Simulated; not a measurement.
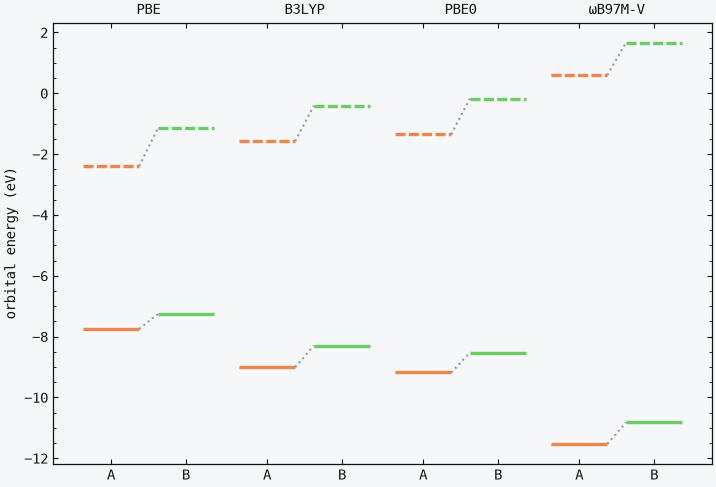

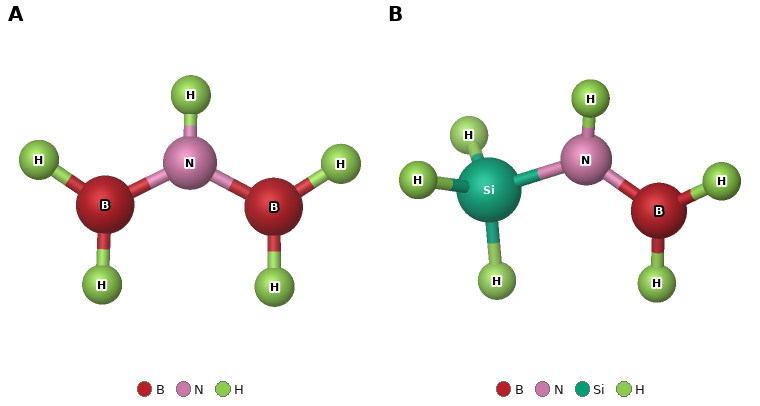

One change: A, B₂NH₅ (SMILES BNB), becomes B, BSiNH₆ (SMILES BN[SiH3]). BH₂ on N is replaced by SiH₃. HOMO (solid) and LUMO (dashed) computed in def2-TZVPP at PBE0-D4/def2-TZVP geometries, both minima by their frequencies, gas phase. Empty levels above zero depend strongly on the basis.

### What does the change do to HOMO and LUMO?

PBE: the HOMO rises by 0.49 eV, the LUMO rises by 1.24 eV, and the separation goes from 5.35 to 6.11 eV. B3LYP: the HOMO rises by 0.71 eV, the LUMO rises by 1.17 eV, and the separation goes from 7.43 to 7.89 eV. PBE0: the HOMO rises by 0.66 eV, the LUMO rises by 1.18 eV, and the separation goes from 7.83 to 8.35 eV. ωB97M-V: the HOMO rises by 0.71 eV, the LUMO rises by 1.06 eV, and the separation goes from 12.13 to 12.48 eV.

### Do the functionals agree on the effect?

They agree on the direction for both levels; the HOMO shift lies between 0.49 and 0.71 eV and the LUMO shift between 1.06 and 1.24 eV, while the separations themselves differ by up to 6.8 eV between functionals.
